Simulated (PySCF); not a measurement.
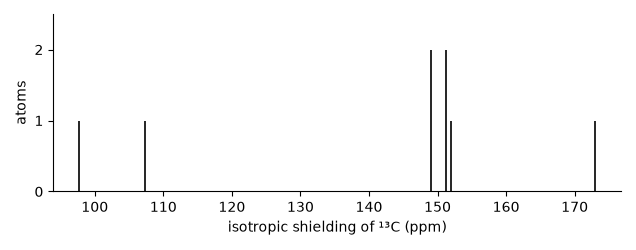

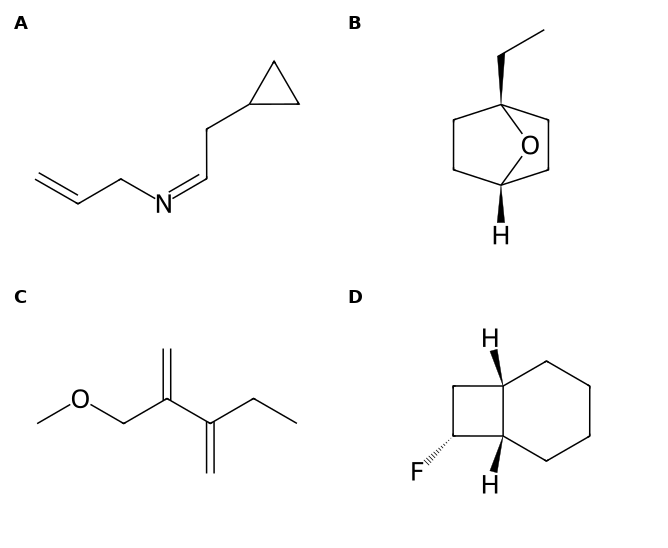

The sticks are computed shieldings of one of the molecules, for one fixed geometry (PBE0-D3(BJ)/def2-SVP) with near-equal lines merged to their mean. Low shielding means a high chemical shift. Method: GIAO PBE0/pcSseg-1 NMR shielding, non-relativistic, IEF-PCM dichloromethane (PySCF 2.14.0).

**Which molecule gives this pattern?**

B, `CC[C@]12CC[C@H](CC1)O2`. Its 8 C atoms give lines at 97.7, 107.3, 149.0 (2 atoms), 151.3 (2 atoms), 152.0, 173.0 ppm.

Timing: 4 timed runs behind this (PBE0/pcSseg-1 NMR shielding; inputs of 22 to 23 atoms) took 59 to 71 s of wall time each, on one thread (processor not recorded).
